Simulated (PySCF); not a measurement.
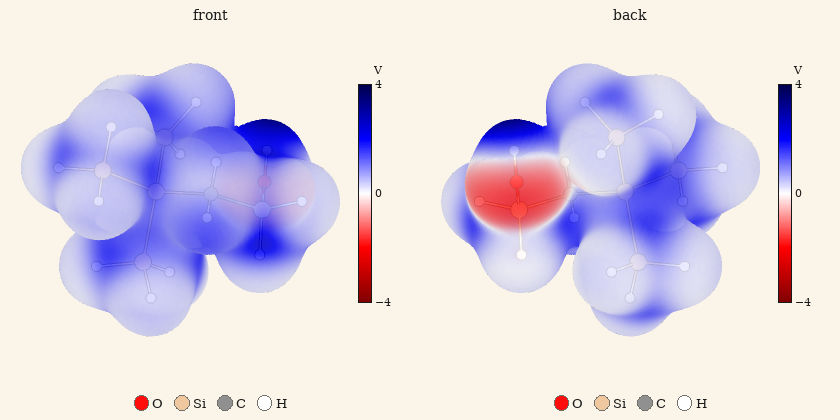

CH$_{14}$OSi$_{5}$ (SMILES O[SiH2]C[Si]([SiH3])([SiH3])[SiH3]). The electrostatic potential painted on the density surface at 0.004 e/bohr³, seen from the front and from behind; red is negative and blue positive.

Geometry: GFN2-xTB.

Level of theory: PySCF 2.14.0, PBE0/pcSseg-1, SCF density, gas phase, non-relativistic.

Input

```
{"job": {"kind": "nmr", "xc": "PBE0", "basis": "pcSseg-1"}, "charge": 0, "multiplicity": 1}
O      2.178150    -1.880192     0.466896
Si     2.566040    -0.372585    -0.009851
C      1.108134     0.455150    -0.900613
Si    -0.615955     0.288891    -0.042387
Si    -1.108162    -1.996929     0.082446
Si    -2.097681     1.404322    -1.475869
Si    -0.457959     1.295087     2.062167
H      1.954948    -2.567100    -0.153986
H      2.848421     0.262218     1.270152
H      3.734567    -0.407536    -0.898143
H      1.337301     1.513883    -1.027566
H      1.028677     0.050382    -1.912522
H     -0.488699    -2.788258    -0.994705
H     -2.550074    -2.236083    -0.050602
H     -0.704630    -2.643745     1.332175
H     -3.464174     1.383570    -0.947374
H     -1.769652     2.817129    -1.694103
H     -2.175119     0.812610    -2.816537
H     -1.796269     1.570050     2.599269
H      0.241803     2.584566     2.046212
H      0.221413     0.471512     3.064470
```

Run with:

```sh
OMP_NUM_THREADS=1 python probes_run.py task.json out
```

### Where is the surface potential most negative and most positive?

The most negative region (about −1.6 V, or −37 kcal/mol for a unit charge) lies over O1, the most positive (about +3.2 V, or +74 kcal/mol for a unit charge) over H8. O1 is a likely acceptor of a hydrogen bond.

Time and hardware: the PBE0/pcSseg-1 NMR shielding run behind this (21 atoms in its input) took 2.7 min (wall time) on one thread of Intel Xeon at 2.5 GHz, with a peak memory of 1.1 GiB. The host was shared with other jobs, which can slow a run.
